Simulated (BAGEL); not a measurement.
# singlet CH4FSi+: a chain of runs

We compute a single-point energy (singlet CH4FSi+, HF/def2-SV(P)), then a single-point energy (doublet CH4FSi, NEVPT2(3,3)/def2-SV(P)), then the energy (doublet CH4FSi, CASPT2(3,3)/def2-SV(P)) of CH4FSi. 

The results are computed with BAGEL 1.2.2.

3 further runs of the same task are left out: 3 set aside as unsound or not needed.

**1. The molecule**

CH4FSi+: 7 atoms, total charge +1, spin state singlet. As SMILES of the parent species, `C[SiH]F`. The C1–H5 distance was set to 1.749 Å, away from the relaxed value. That shape belongs to the parent species and isn't relaxed for this state. At this shape a bond of the SMILES string is far longer than usual.

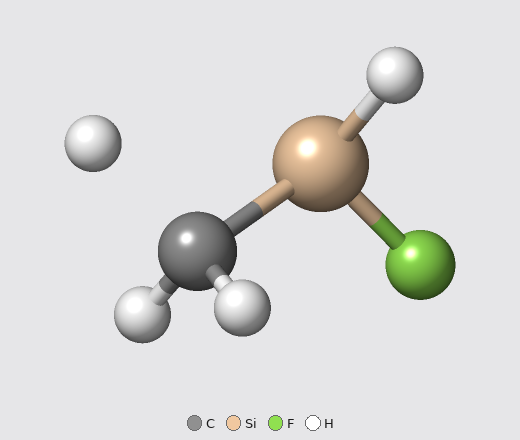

Viewed from a chosen angle; carbon grey, silicon light orange, fluorine green, hydrogen white.

**2. A single-point energy at HF/def2-SV(P) (density fitting with svp-jkfit) (run 1)**

input.json reads:

```json
{ "bagel": [

{
  "title": "molecule",
  "basis": "def2-sv_p_.json",
  "df_basis": "svp-jkfit",
  "angstrom": true,
  "geometry": [
    { "atom": "C", "xyz": [   -0.763480,   -0.133340,    0.082220 ] },
    { "atom": "Si", "xyz": [    0.807420,   -1.116940,    0.276120 ] },
    { "atom": "F", "xyz": [    0.530720,   -2.335640,    1.289820 ] },
    { "atom": "H", "xyz": [   -1.554880,   -0.730640,   -0.373880 ] },
    { "atom": "H", "xyz": [   -0.470200,    1.260900,   -0.931700 ] },
    { "atom": "H", "xyz": [   -1.110680,    0.215460,    1.059820 ] },
    { "atom": "H", "xyz": [    1.901320,   -0.296840,    0.878920 ] }
  ]
},
{ "title": "hf", "charge": 1 },
{ "title": "print", "file": "orbitals.molden", "orbitals": true }

]}
```

The basis set def2-SV(P) is read from a file made from the Basis Set Exchange's data (not shown).

The run is started by

```sh
$ BAGEL_NUM_THREADS=1 BAGEL input.json > input.out
```

The log of the run:

```text
* using 1 threads per process

  ===============================================================
  ===============================================================

  *** Geometry ***

  { "atom" : "C", "xyz" : [     -1.442768,     -0.251976,      0.155373 ] },
  { "atom" : "Si", "xyz" : [      1.525803,     -2.110711,      0.521791 ] },
  { "atom" : "F", "xyz" : [      1.002915,     -4.413720,      2.437407 ] },
  { "atom" : "H", "xyz" : [     -2.938297,     -1.380709,     -0.706531 ] },
  { "atom" : "H", "xyz" : [     -0.888549,      2.382756,     -1.760658 ] },
  { "atom" : "H", "xyz" : [     -2.098881,      0.407160,      2.002770 ] },
  { "atom" : "H", "xyz" : [      3.592974,     -0.560946,      1.660918 ] },

  Number of auxiliary basis functions:      352

  Since a DF basis is specified, we compute 2- and 3-index integrals:
    o Being stored without compression. Storage requirement is 0.008 GB

  Number of basis functions:       54
  Number of electrons      :       33

    * METHOD: MOLECULE                             0.10

  *** RHF ***

  === Nuclear Repulsion ===
   104.9528518612

      * DIIS with orbital gradients will be used.

  === RHF iteration (def2-sv_p_.json) ===
      0       -427.77879692          0.02601870           0.02
      1       -427.89952848          0.01732043           0.02
      2       -427.96285346          0.00211407           0.02
      3       -427.96440276          0.00069537           0.02
      4       -427.96457168          0.00021834           0.02
      5       -427.96458997          0.00006142           0.02
      6       -427.96459269          0.00002473           0.02
      7       -427.96459321          0.00000711           0.02
      8       -427.96459326          0.00000263           0.02
      9       -427.96459327          0.00000133           0.02
     10       -427.96459327          0.00000048           0.02
     11       -427.96459327          0.00000012           0.02
     12       -427.96459327          0.00000005           0.02
     13       -427.96459327          0.00000002           0.02
     14       -427.96459327          0.00000001           0.02
    * SCF iteration converged.

    * Permanent dipole moment:
           (   -0.608192,    -0.806451,     1.372848) a.u.

    * METHOD: HF                                   0.41

    * METHOD: PRINT                                0.01

  ===============================================================
```

Run time: 0.65 s. Hardware: 1 thread of Arm Neoverse V1, shared host; peak memory 0.15 GiB.

**3. Doublet neutral CH4FSi: a single-point energy at NEVPT2(3,3)/def2-SV(P) (density fitting with svp-jkfit) (run 2)**

input.json reads:

```json
{ "bagel": [

{
  "title": "molecule",
  "basis": "def2-sv_p_.json",
  "df_basis": "svp-jkfit",
  "angstrom": true,
  "geometry": [
    { "atom": "C", "xyz": [      -0.763480,      -0.133340,       0.082220 ] },
    { "atom": "Si", "xyz": [       0.807420,      -1.116940,       0.276120 ] },
    { "atom": "F", "xyz": [       0.530720,      -2.335640,       1.289820 ] },
    { "atom": "H", "xyz": [      -1.554880,      -0.730640,      -0.373880 ] },
    { "atom": "H", "xyz": [      -0.470200,       1.260900,      -0.931700 ] },
    { "atom": "H", "xyz": [      -1.110680,       0.215460,       1.059820 ] },
    { "atom": "H", "xyz": [       1.901320,      -0.296840,       0.878920 ] }
  ]
},

{
  "title": "hf",
  "charge": 1
},

{
  "title": "casscf",
  "nstate": 1,
  "nact": 3,
  "nclosed": 15,
  "charge": 0,
  "nspin": 1,
  "active": [16, 17, 18],
  "maxiter": 200,
  "natocc": true
},

{
  "title": "nevpt2",
  "nstate": 1,
  "nact": 3,
  "nclosed": 15,
  "charge": 0,
  "nspin": 1,
  "active": [16, 17, 18],
  "maxiter": 200,
  "natocc": true,
  "ncore": 7
},

{
  "title": "print",
  "file": "orbitals.molden",
  "orbitals": true
}

]}
```

The basis set def2-SV(P) is read from a file made from the Basis Set Exchange's data (not shown).

The run is started by

```sh
$ BAGEL_NUM_THREADS=1 BAGEL input.json > input.out
```

The log of the run:

```text
* using 1 threads per process

  ===============================================================
  ===============================================================

  *** Geometry ***

  { "atom" : "C", "xyz" : [     -1.442768,     -0.251976,      0.155373 ] },
  { "atom" : "Si", "xyz" : [      1.525803,     -2.110711,      0.521791 ] },
  { "atom" : "F", "xyz" : [      1.002915,     -4.413720,      2.437407 ] },
  { "atom" : "H", "xyz" : [     -2.938297,     -1.380709,     -0.706531 ] },
  { "atom" : "H", "xyz" : [     -0.888549,      2.382756,     -1.760658 ] },
  { "atom" : "H", "xyz" : [     -2.098881,      0.407160,      2.002770 ] },
  { "atom" : "H", "xyz" : [      3.592974,     -0.560946,      1.660918 ] },

  Number of auxiliary basis functions:      352

  Since a DF basis is specified, we compute 2- and 3-index integrals:
    o Being stored without compression. Storage requirement is 0.008 GB

  Number of basis functions:       54
  Number of electrons      :       33

    * METHOD: MOLECULE                             0.10

  *** RHF ***

  === Nuclear Repulsion ===
   104.9528518612

      * DIIS with orbital gradients will be used.

  === RHF iteration (def2-sv_p_.json) ===
      0       -427.77879692          0.02601870           0.02
      1       -427.89952848          0.01732043           0.02
      2       -427.96285346          0.00211407           0.02
      3       -427.96440276          0.00069537           0.02
      4       -427.96457168          0.00021834           0.02
      5       -427.96458997          0.00006142           0.02
      6       -427.96459269          0.00002473           0.02
      7       -427.96459321          0.00000711           0.02
      8       -427.96459326          0.00000263           0.02
      9       -427.96459327          0.00000133           0.02
     10       -427.96459327          0.00000048           0.02
     11       -427.96459327          0.00000012           0.02
     12       -427.96459327          0.00000005           0.02
     13       -427.96459327          0.00000002           0.02
     14       -427.96459327          0.00000001           0.02
    * SCF iteration converged.

    * Permanent dipole moment:
           (   -0.608192,    -0.806451,     1.372848) a.u.

    * METHOD: HF                                   0.43

  ---------------------------
      CASSCF calculation
  ---------------------------

    ==== Active orbitals : =====
         Orbital 16
         Orbital 17
         Orbital 18
    ============================

    * nstate   :      1
    * nclosed  :     15
    * nact     :      3
    * nvirt    :     36
  === CASSCF iteration (def2-sv_p_.json) ===

    * Using the second-order algorithm

      0  0      -428.25647495     1.76e-02      0.01

      1  0      -428.30988519     2.04e-03      0.13

      2  0      -428.31214190     1.70e-04      0.15

      3  0      -428.31214964     3.52e-05      0.16

      4  0      -428.31214980     8.41e-06      0.14

      5  0      -428.31214981     2.01e-06      0.14

      6  0      -428.31214981     4.82e-07      0.13

      7  0      -428.31214981     1.15e-07      0.12

      8  0      -428.31214981     2.76e-08      0.10

      9  0      -428.31214981     6.58e-09      0.11

    * Second-order optimization converged. *

     guess   0:   closed 1..                  open .1.

  === FCI iteration ===

      0  0      -428.27123871     5.49e-02      0.00
      1  0      -428.31214016     6.53e-04      0.00
      2  0      -428.31214838     1.99e-04      0.00
      3  0      -428.31214977     4.91e-05      0.00
      4  0      -428.31214981     5.71e-06      0.00
      5  0      -428.31214981     6.13e-08      0.00
      6  0      -428.31214981     1.50e-09      0.00
      7  0 *    -428.31214981     2.10e-16      0.00

     * ci vector, state   0, <S^2> = 0.7500
       2a.    -0.9704497684
       .a2    -0.2411106224

    * METHOD: CASSCF                               1.25

    * freezing 7 orbitals

  === DF-NEVPT2 calculation ===

    * 3-index integral transformation done
    * assembly done

      NEVPT2 correlation energy:   -0.3634953127      0.05

          (+0)     -0.2934684358
          (+0)'    -0.0154288552
          (+1)     -0.0141939026
          (+1)'    -0.0002809842
          (+2)     -0.0003752707
          (-1)     -0.0367383099
          (-1)'    -0.0004379802
          (-2)     -0.0025715741

      NEVPT2 total energy:       -428.6756451263

    * METHOD: NEVPT2                               0.10

    * METHOD: PRINT                                0.01

  ===============================================================
```

Wall time 2 s (1 thread of Arm Neoverse V1, shared host); peak memory 0.15 GiB.

**4. Doublet neutral CH4FSi: the energy at CASPT2(3,3)/def2-SV(P) (density fitting with svp-jkfit) (run 3)**

calc.json reads:

```json
{ "bagel": [

{
  "title": "molecule",
  "basis": "def2-sv_p_.json",
  "df_basis": "svp-jkfit",
  "angstrom": true,
  "geometry": [
    { "atom": "C", "xyz": [      -0.763480,      -0.133340,       0.082220 ] },
    { "atom": "Si", "xyz": [       0.807420,      -1.116940,       0.276120 ] },
    { "atom": "F", "xyz": [       0.530720,      -2.335640,       1.289820 ] },
    { "atom": "H", "xyz": [      -1.554880,      -0.730640,      -0.373880 ] },
    { "atom": "H", "xyz": [      -0.470200,       1.260900,      -0.931700 ] },
    { "atom": "H", "xyz": [      -1.110680,       0.215460,       1.059820 ] },
    { "atom": "H", "xyz": [       1.901320,      -0.296840,       0.878920 ] }
  ]
},

{
  "title": "hf",
  "charge": 1
},

{
  "title": "casscf",
  "nstate": 1,
  "nact": 3,
  "nclosed": 15,
  "charge": 0,
  "nspin": 1,
  "active": [16, 17, 18],
  "maxiter": 200,
  "natocc": true
},

{
  "title": "print",
  "file": "orbitals.molden",
  "orbitals": true
},

{
  "title": "smith",
  "method": "caspt2",
  "ms": true,
  "xms": true,
  "sssr": true,
  "shift": 0.2,
  "shift_imag": true,
  "ncore": 7
}

]}
```

The basis set def2-SV(P) is read from a file made from the Basis Set Exchange's data (not shown).

The run is started by

```sh
$ BAGEL_NUM_THREADS=1 BAGEL calc.json > calc.out
```

The log of the run:

```text
* using 1 threads per process

  ===============================================================
  ===============================================================

  *** Geometry ***

  { "atom" : "C", "xyz" : [     -1.442768,     -0.251976,      0.155373 ] },
  { "atom" : "Si", "xyz" : [      1.525803,     -2.110711,      0.521791 ] },
  { "atom" : "F", "xyz" : [      1.002915,     -4.413720,      2.437407 ] },
  { "atom" : "H", "xyz" : [     -2.938297,     -1.380709,     -0.706531 ] },
  { "atom" : "H", "xyz" : [     -0.888549,      2.382756,     -1.760658 ] },
  { "atom" : "H", "xyz" : [     -2.098881,      0.407160,      2.002770 ] },
  { "atom" : "H", "xyz" : [      3.592974,     -0.560946,      1.660918 ] },

  Number of auxiliary basis functions:      352

  Since a DF basis is specified, we compute 2- and 3-index integrals:
    o Being stored without compression. Storage requirement is 0.008 GB

  Number of basis functions:       54
  Number of electrons      :       33

    * METHOD: MOLECULE                             0.10

  *** RHF ***

  === Nuclear Repulsion ===
   104.9528518612

      * DIIS with orbital gradients will be used.

  === RHF iteration (def2-sv_p_.json) ===
      0       -427.77879692          0.02601870           0.02
      1       -427.89952848          0.01732043           0.02
      2       -427.96285346          0.00211407           0.02
      3       -427.96440276          0.00069537           0.02
      4       -427.96457168          0.00021834           0.02
      5       -427.96458997          0.00006142           0.02
      6       -427.96459269          0.00002473           0.02
      7       -427.96459321          0.00000711           0.02
      8       -427.96459326          0.00000263           0.02
      9       -427.96459327          0.00000133           0.02
     10       -427.96459327          0.00000048           0.02
     11       -427.96459327          0.00000012           0.02
     12       -427.96459327          0.00000005           0.02
     13       -427.96459327          0.00000002           0.02
     14       -427.96459327          0.00000001           0.02
    * SCF iteration converged.

    * Permanent dipole moment:
           (   -0.608192,    -0.806451,     1.372848) a.u.

    * METHOD: HF                                   0.41

  ---------------------------
      CASSCF calculation
  ---------------------------

    ==== Active orbitals : =====
         Orbital 16
         Orbital 17
         Orbital 18
    ============================

    * nstate   :      1
    * nclosed  :     15
    * nact     :      3
    * nvirt    :     36
  === CASSCF iteration (def2-sv_p_.json) ===

    * Using the second-order algorithm

      0  0      -428.25647495     1.76e-02      0.01

      1  0      -428.30988519     2.04e-03      0.12

      2  0      -428.31214190     1.70e-04      0.12

      3  0      -428.31214964     3.52e-05      0.12

      4  0      -428.31214980     8.41e-06      0.12

      5  0      -428.31214981     2.01e-06      0.13

      6  0      -428.31214981     4.82e-07      0.12

      7  0      -428.31214981     1.15e-07      0.11

      8  0      -428.31214981     2.76e-08      0.10

      9  0      -428.31214981     6.58e-09      0.10

    * Second-order optimization converged. *

     guess   0:   closed 1..                  open .1.

  === FCI iteration ===

      0  0      -428.27123871     5.49e-02      0.00
      1  0      -428.31214016     6.53e-04      0.00
      2  0      -428.31214838     1.99e-04      0.00
      3  0      -428.31214977     4.91e-05      0.00
      4  0      -428.31214981     5.71e-06      0.00
      5  0      -428.31214981     6.13e-08      0.00
      6  0      -428.31214981     1.50e-09      0.00
      7  0 *    -428.31214981     2.10e-16      0.00

     * ci vector, state   0, <S^2> = 0.7500
       2a.    -0.9704497684
       .a2    -0.2411106224

    * METHOD: CASSCF                               1.11

    * METHOD: PRINT                                0.01

  === SMITH program ===

    * freezing 7 orbitals

    * Approximate memory requirement for SMITH calulation per MPI process:
      o Storage requirement for T-amplitude, lambda, and residual is 0.00 GB
      o Storage requirement for MO integrals is 0.00 GB
    * Calculating and saving rdm4f

    * Zeroth order energy : state  0       -0.9149123213

    * CASPT2 iteration is performed using orthogonal basis

      -------------------------------------------  CASPT2 iteration  ---------------------------------------------------
       #      aibj      arbs      arbi      airj      risj      airs      arst      rist         Etot      error   time
      ------------------------------------------------------------------------------------------------------------------

       0  -0.29299  -0.00325  -0.03887  -0.01548  -0.00054  -0.01449  -0.00051  -0.00031   -0.3664355  0.0013244   0.03
       1  -0.29304  -0.00327  -0.03892  -0.01553  -0.00056  -0.01469  -0.00052  -0.00032   -0.3668490  0.0001940   0.02
       2  -0.29304  -0.00327  -0.03892  -0.01553  -0.00056  -0.01469  -0.00052  -0.00032   -0.3668587  0.0000316   0.02
       3  -0.29304  -0.00327  -0.03892  -0.01553  -0.00056  -0.01469  -0.00052  -0.00032   -0.3668590  0.0000052   0.02
       4  -0.29304  -0.00327  -0.03892  -0.01553  -0.00056  -0.01469  -0.00052  -0.00032   -0.3668590  0.0000008   0.02

      ------------------------------------------------------------------------------------------------------------------

    * CASPT2 energy : state  0     -428.6807346314
        w/o shift correction       -428.6790087999
        reference weight              0.9000672036

    * METHOD: SMITH                                0.19

  ===============================================================
```

It took 2 s on 1 thread of Arm Neoverse V1, shared host; peak memory 0.15 GiB.

**5. Results**

| quantity | value |
| --- | --- |
| run 1, HF/def2-SV(P): total energy | -427.96459 Eh |
| run 1, HF/def2-SV(P): HOMO energy | -17.42 eV |
| run 1, HF/def2-SV(P): LUMO energy | -7.45 eV |
| run 1, HF/def2-SV(P): HOMO–LUMO gap | 9.97 eV |
| doublet neutral CH4FSi, run 2: total energy | -428.67565 Eh |
| doublet neutral CH4FSi, run 3: total energy | -428.68073 Eh |
